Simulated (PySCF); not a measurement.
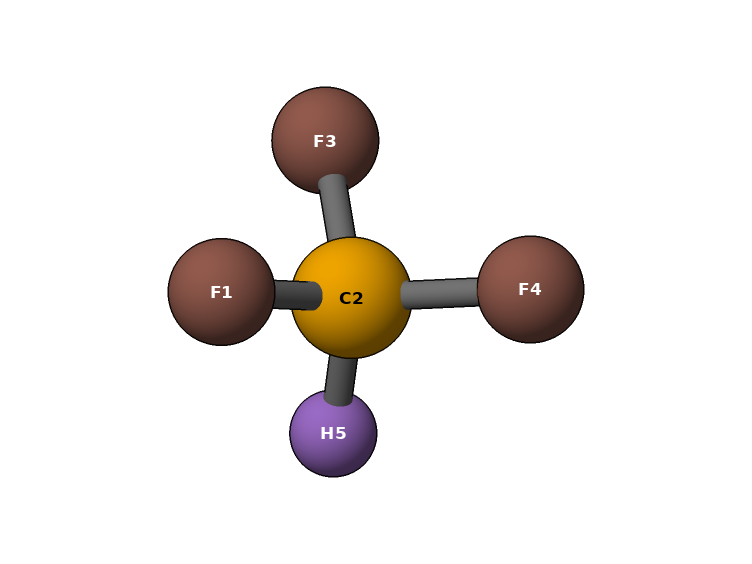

The computed structure is the end point of a GFN2-xTB optimisation. No frequency run is at hand to confirm it as a minimum. Properties computed with GIAO PBE0/pcSseg-1 NMR shielding, non-relativistic, gas phase (PySCF 2.14.0). Principal shieldings σ11 ≤ σ22 ≤ σ33, span Ω = σ33 − σ11, skew κ = 3(σiso − σ22)/Ω.

Give the shielding tensors of the C atoms.

| atom | σ11 | σ22 | σ33 | σiso | Ω | κ |
| --- | --- | --- | --- | --- | --- | --- |
| C2 | 47.3 | 70.2 | 70.2 | 62.6 | 22.9 | −1.00 |

Shieldings and span in ppm.

Run time: the PBE0/pcSseg-1 NMR shielding run behind this (5 atoms in its input) took 3.9 s (wall time) on one thread (processor not recorded).
